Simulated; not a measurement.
## Electronic structure of Br$_{2}$H$_{2}$Si in real space

```xyz
5

Si   -0.1426    0.0005   -0.0998
Br   -0.1618   -0.0221    2.1245
Br    1.9412    0.0153   -0.8782
H    -0.8224    1.2396   -0.5607
H    -0.8144   -1.2333   -0.5858
```

Geometry: PBE-D4/def2-TZVP.

These are results of RKS PBE0-D4/def2-TZVP, not measurements.

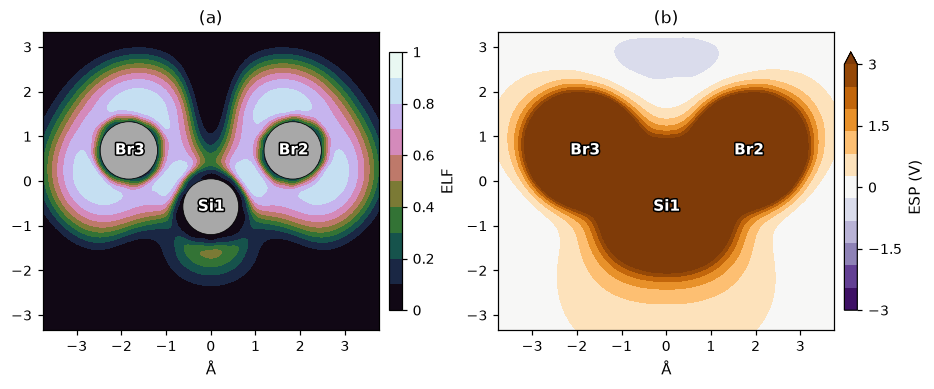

Figure 1. (a) electron localisation function; (b) molecular electrostatic potential on the plane of atoms Br2, Si1 and Br3. Grey discs cover the atomic cores in the ELF map.

**Read the bonding off the picture.**

Atoms in the plane: Si and Br. Si–Br (2.22 Å): the ELF peaks at about 0.85 between the atoms (a shared but strongly polarised pair). The ELF also peaks beside Br2 and Br3, away from the bonds: lone-pair regions. In this plane, outside the dense part of the molecule, the potential is most negative (−0.3 V) near Br2 and Br3.

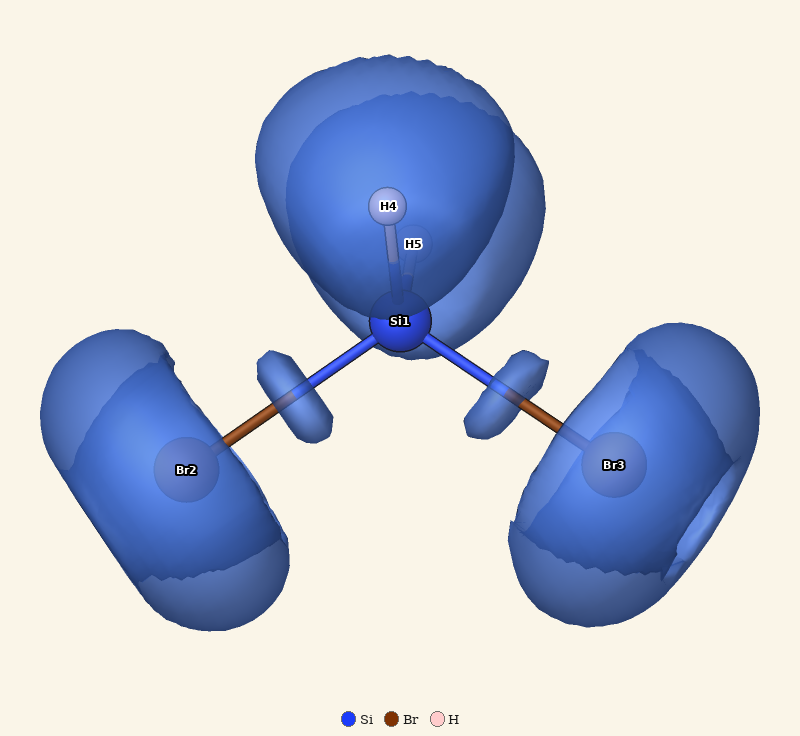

Figure 2. Isosurface of the electron localisation function at 0.8 (blue), seen across its widest extent. Core shells and regions of very low density are left out.

**Where are the electrons localised?**

The surface consists of two regions between bonded Br–Si atoms (shared pairs), two regions around hydrogen nuclei and two rings or bowls of non-bonding electrons around Br. Along the contacts the grid gives the following. Si–H (1.49 Å): the ELF climbs to about 1 towards the hydrogen, as it does in any bond to H.

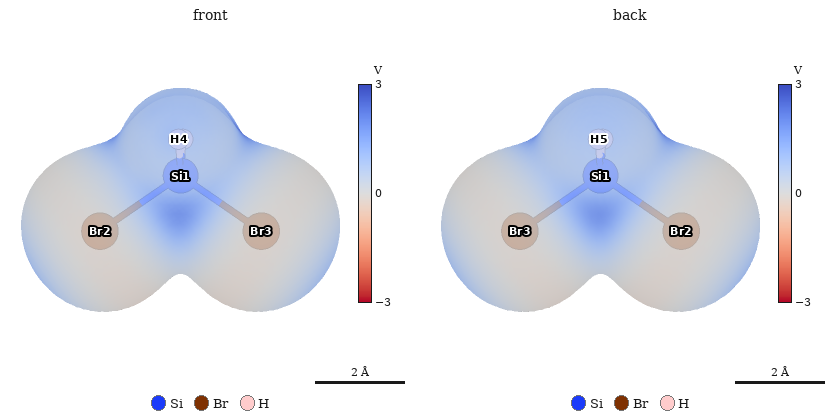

Figure 3. The molecular electrostatic potential painted on the density surface at 0.004 e/bohr³, seen from the front and from behind; red is negative and blue positive.

**Describe the electrostatic potential map.**

The most negative region (about −0.1 V) lies over Br2 and Br3, the most positive (about +2.4 V, or +55 kcal/mol for a unit charge) over Si1. Br2 shows a σ-hole: about +1.0 V, or +23 kcal/mol for a unit charge at the tip opposite its bond, against about −0.1 V on its flanks. Br3 shows a σ-hole: about +0.9 V, or +21 kcal/mol for a unit charge at the tip opposite its bond, against about −0.1 V on its flanks.

Timing: the PBE0-D4/def2-TZVP single point behind this (5 atoms in its input) took 0.65 s on 4 threads of AMD EPYC 9B45. Launch command: `dft run in.yaml --threads 4 --pin off --events-out ev --progress --plain --max-ram 3916MiB`. The host was shared with other jobs. The program was a development build.
